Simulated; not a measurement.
```xyz
6
charge 0, multiplicity 1
N    -1.2147   -0.5253   -0.2538
Si    0.2070    0.1632   -0.2804
O     1.0148    0.2742    0.9355
H    -1.8193   -0.6336   -1.0526
H     0.7855    0.7231   -1.5198
H     0.6145   -0.0985    1.7271
```

Geometry: moved along internal coordinates away from the minimum.

What structure does this define?

The molecule is H₃NOSi. As SMILES it reads `[H]/N=[SiH]/O`. It has no ring. Among its groups: Si–H bond, Si–O bond. All atoms lie on one plane. Coordination: 1 N bent; 1 Si trigonal planar; 1 O bent.

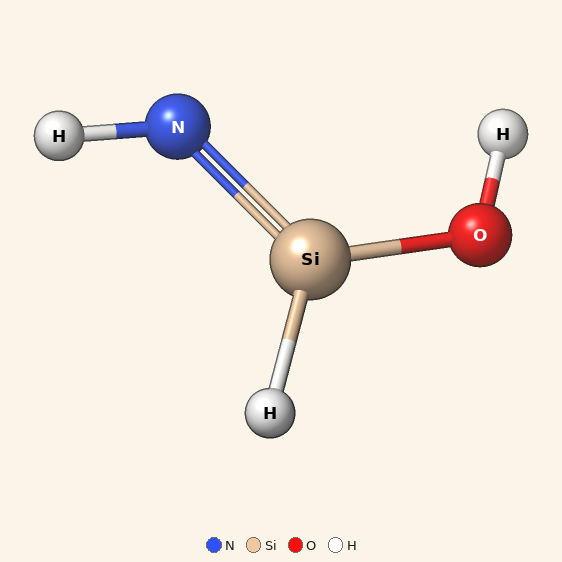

Source: calculation with the program.

Time and hardware: the r2SCAN-D4/def2-TZVPP run behind this (6 atoms in its input) took 2.9 s of wall time on 2 threads (processor not recorded). The program was a development build.
